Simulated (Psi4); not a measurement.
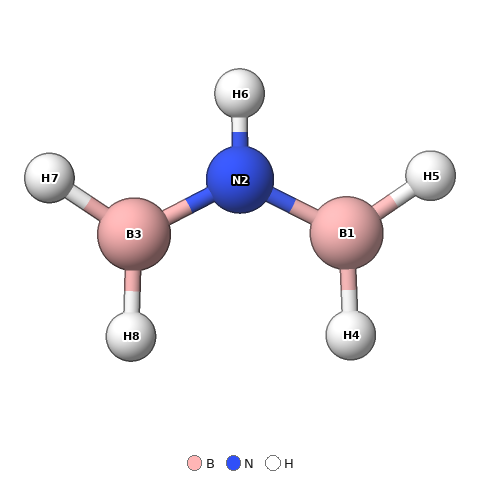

Geometry used (B₂NH₅, SMILES BNB).

Unscaled harmonic wavenumbers and double-harmonic intensities, PBE0/def2-SVP (dispersion D4) in Psi4 1.11, at a geometry relaxed at this level, isolated molecule. Lorentzian lines of 16 cm⁻¹ full width. Close modes add up in the curve.

Which lines are the most intense, and is the structure a minimum?

Answer. The most intense lines lie at 1478.0 cm⁻¹ (392.4 km/mol), 2572.8 cm⁻¹ (244.2 km/mol) and 2685.0 cm⁻¹ (224.4 km/mol). It has no imaginary mode, so it is a minimum.

```
  cm⁻¹  km/mol
 262.2     0.7
 367.0     2.2
 462.4     0.0
 856.5     0.3
 923.4    54.8
 939.3     7.6
1024.4     0.0
1031.5   105.0
1105.7    22.1
1174.1     0.8
1276.0    49.1
1302.5    27.2
1478.0   392.4
2572.8   244.2
2588.2     4.4
2678.5    48.5
2685.0   224.4
3614.4    25.8
```

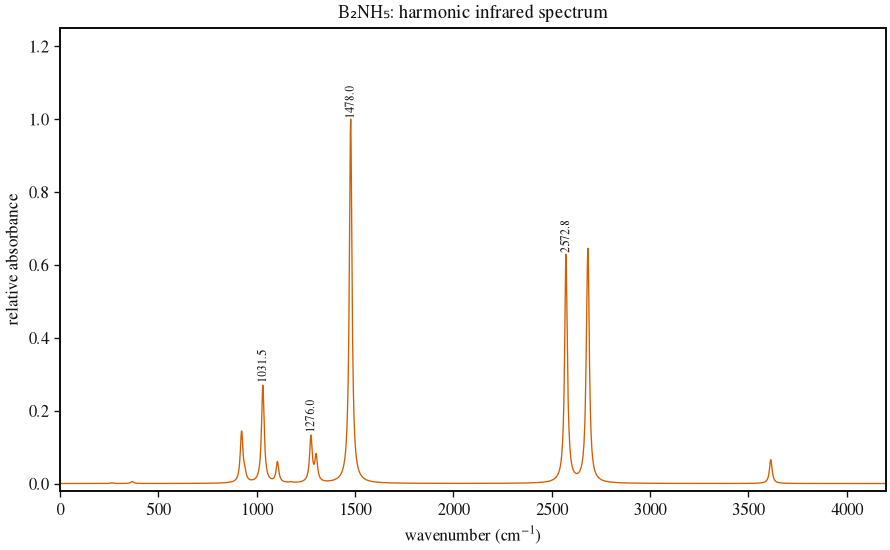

Caveats: double-zeta basis.

Cost: the Psi4 run behind this (8 atoms in its input) needed 2.7 min (wall time) on one thread of Intel Xeon 6975P-C (Granite Rapids). The host was shared, so the time is rough.
